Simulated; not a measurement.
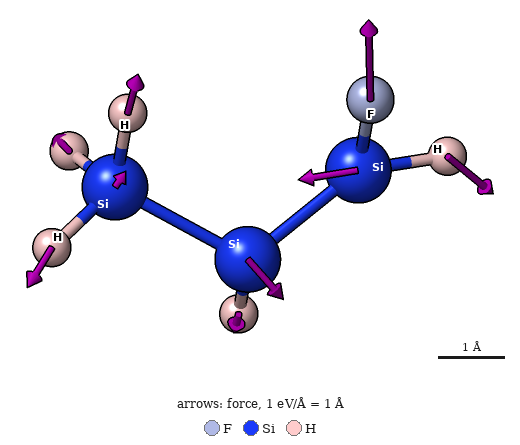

Starting geometry of Si$_{3}$H$_{5}$F with the computed forces as purple arrows. Style: ball-and-stick. Shown at a tilt.

The run was meant to prepare an end point of a later path (hydrogen shift) calculation, from a guessed geometry; whether the relaxed structure still is that end point isn't judged here.

Level of theory: RKS PBE-D4/cc-pVDZ. Settings: no spin polarisation; force threshold 0.02 eV/Å; at most 50 steps.

### What follows when this structure is relaxed?

It isn't relaxed: the largest force vector, on the F atom, is 1.65 eV/Å. The final displacements follow the starting forces only in part (cosine between the two patterns 0.41). The energy falls by 10.1 kcal/mol in 6 accepted moves (7 points after the start). Largest force component: 1.6 eV/Å at the start, 0.01 eV/Å at the end. The line search rejected the trial step at point 3 of the run, counted from 0. An H atom moves most after the best rigid fit: 0.37 Å. Largest moves by element: H 0.37 Å, F 0.35 Å, Si 0.19 Å. Near-neighbour distances that change, for instance: Si–Si 2.312 → 2.361 Å, H–Si 1.469 → 1.510 Å, F–Si 1.628 → 1.665 Å, H–Si 1.498 → 1.523 Å. Bond angles that change, for instance: Si–Si–H 150.6° → 126.9°, F–Si–Si 107.3° → 121.5°, F–Si–H 94.5° → 105.0°.

Cost: the PBE-D4/cc-pVDZ relaxation behind this (9 atoms in its input) took 14 s on 2 threads of Arm Neoverse V1, with a peak memory of 0.14 GiB. Command: `dft run input.yaml --threads 2 --pin off --max-ram 3072MiB --backend cpu --events-out ev --progress --plain --runs-dir out`. The host was shared, so the time is rough. The program was a development build.
